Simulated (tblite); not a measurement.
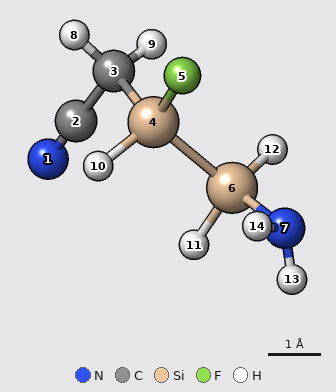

Starting structure of C2H7FN2Si2. A ball-and-stick model, seen from a free direction.

Theory: GFN2-xTB geometry optimisation, gas phase in tblite 0.8.0.

```xyz
14

N    -2.4937    1.9576   -0.4413
C    -2.2584    0.9741    0.1039
C    -1.9412   -0.2927    0.8405
Si   -0.3590   -0.9419    0.1153
F    -0.0059   -2.5179    0.5306
Si    1.2103    0.5342    0.6638
N     2.8328   -0.1240    0.2849
H    -2.8037   -0.9538    0.6594
H    -1.8563   -0.0622    1.9038
H    -0.5496   -0.9260   -1.3479
H     1.0335    1.6843   -0.2590
H     1.0869    0.9706    2.0624
H     3.4103    0.6076   -0.1719
H     2.6935   -0.9105   -0.4067
```

> Predict the outcome.

Over 77 geometry steps the energy falls by 63.8 kJ/mol. H14 moves most after the best rigid fit: 0.50 Å. Largest moves by element: H 0.50 Å, N 0.44 Å, F 0.36 Å, C 0.24 Å, Si 0.19 Å. Among the contacts that change: Si4–Si6 2.223 → 2.303 Å, C2–C3 1.499 → 1.425 Å, Si6–N7 1.791 → 1.721 Å, C3–Si4 1.858 → 1.924 Å. Bond angles that change, for instance: Si6–Si4–H10 109.2° → 122.9°, C3–Si4–F5 114.4° → 101.1°, Si6–N7–H14 107.0° → 120.0°.

Step by step:

| step | E − E(0), kJ/mol |
| --- | --- |
| 0 | 0.00 |
| 1 | -22.25 |
| 2 | -26.39 |
| 3 | -26.89 |
| 4 | -31.88 |
| 5 | -34.79 |
| 6 | -40.22 |
| 7 | -43.85 |
| 8 | -47.72 |
| 9 | -50.38 |
| 10 | -52.11 |
| 14 | -54.94 |
| 17 | -55.99 |
| 21 | -57.45 |
| 24 | -58.32 |
| 28 | -60.34 |
| 31 | -61.13 |
| 35 | -61.74 |
| 38 | -62.12 |
| 42 | -62.41 |
| 45 | -62.77 |
| 49 | -63.25 |
| 52 | -63.46 |
| 56 | -63.65 |
| 59 | -63.70 |
| 63 | -63.77 |
| 66 | -63.79 |
| 70 | -63.81 |
| 73 | -63.83 |
| 77 | -63.84 |

Final geometry:

```xyz
14

N    -2.8015    1.9686   -0.2871
C    -2.4888    0.9693    0.1764
C    -2.0583   -0.2715    0.7284
Si   -0.3658   -0.8127   -0.0094
F    -0.1505   -2.2525    0.7245
Si    1.3342    0.6316    0.5641
N     2.7503   -0.0495   -0.1386
H    -2.8162   -1.0299    0.5242
H    -1.9767   -0.1638    1.8122
H    -0.6133   -1.2415   -1.3847
H     1.2108    1.9517   -0.0533
H     1.4076    0.8364    2.0284
H     3.6025    0.4866   -0.1502
H     2.9650   -1.0234    0.0030
```

The end point in the same view:

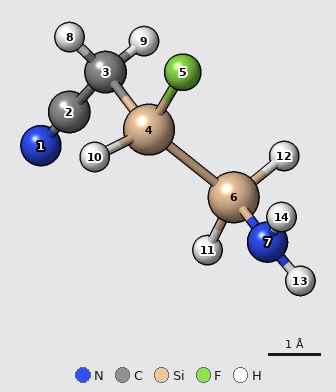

The GFN2-xTB geometry optimisation behind this (14 atoms in its input) took 0.89 s of wall time on one thread of Arm Neoverse N1, with a peak memory of 0.18 GiB. The host was shared, so the time is rough.
